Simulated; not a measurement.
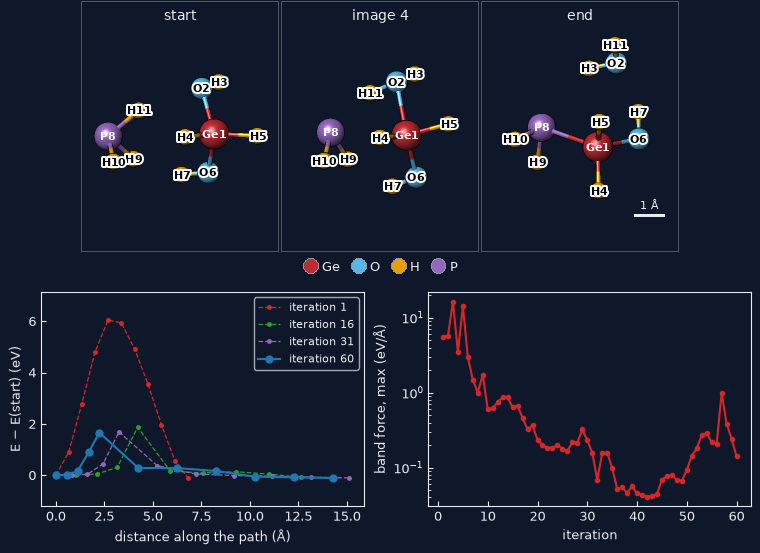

A search for the minimum-energy path of GePH₇O₂, made up at the start of GeH4O2 and PH3 by the nudged elastic band. Images are numbered from 0 (start) to 10 (end). The plot follows the band through its iterations. A ball-and-stick model, seen at a tilt.

Level of theory: RKS r2SCANh-D4/def2-SVP. Run with 9 movable images; climbing image; force threshold 0.03 eV/Å; iteration limit 60; starting path by straight interpolation.

Did the band converge, and can the barrier be trusted?

The result isn't final. The band hadn't converged when the run stopped after 60 iterations. The largest component of the band force went from 5.6 to 0.14 eV/Å. The barrier read from it is provisional, though the highest image hardly moved in the last two iterations. The straight starting path can push atoms close together and costs iterations. The first iteration put the highest image at 6.04 eV. The energy climbs by 1.66 eV to image 4 and then falls by 1.76 eV, so the end point sits at −0.10 eV.

Limits of the set-up: the start holds two separate molecules, 2.3 Å apart at their closest, whose relative position is a soft coordinate.

The r2SCANh-D4/def2-SVP path search behind this (11 atoms in its input) lasted 18 min of wall time on 4 threads of Arm Neoverse V2, with a peak memory of 0.3 GiB. The command was `dft run input.yaml --threads 4 --pin off --max-ram 5120MiB --backend cpu --events-out ev --progress --plain --runs-dir out`. The host was shared, so the time is rough. The program was a development build.
